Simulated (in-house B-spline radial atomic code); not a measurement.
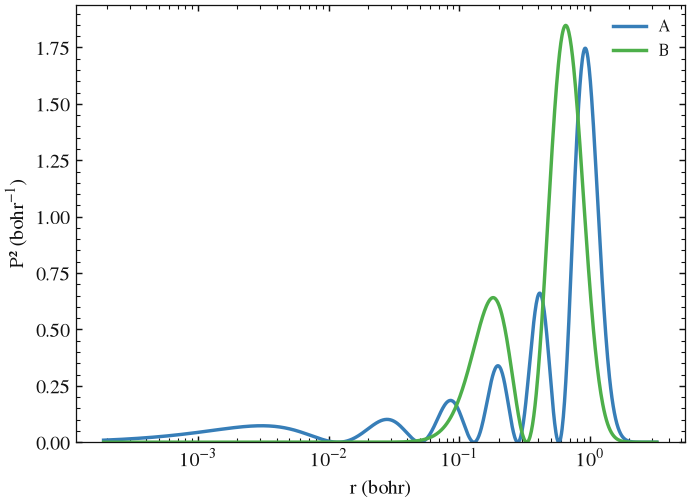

The Sg²¹⁺ ion in the configuration [Xe] 4f14 5d10 5f5 6s2 (high spin). The calculation used an in-house B-spline radial code at this level: scalar-relativistic (spin-free one-electron X2C) LDA (Slater, PW92), spin-polarised, spherical fractional occupations, Fermi nucleus, basis-set limit. Radial functions and radii carry no picture-change correction.

The plot shows the radial probability densities P² of 6s up and 5f up.

Q: Which curve belongs to which orbital?

Answer: A is 6s up; B is 5f up. 5f up: outer maximum at 0.651 bohr, ⟨r⟩ = 0.704 bohr, 1 node, eigenvalue −471.8 eV; 6s up: outer maximum at 0.916 bohr, ⟨r⟩ = 0.923 bohr, 5 nodes, eigenvalue −497.4 eV.

Cost: the calculation behind this took 0.31 s on one thread (processor not recorded).
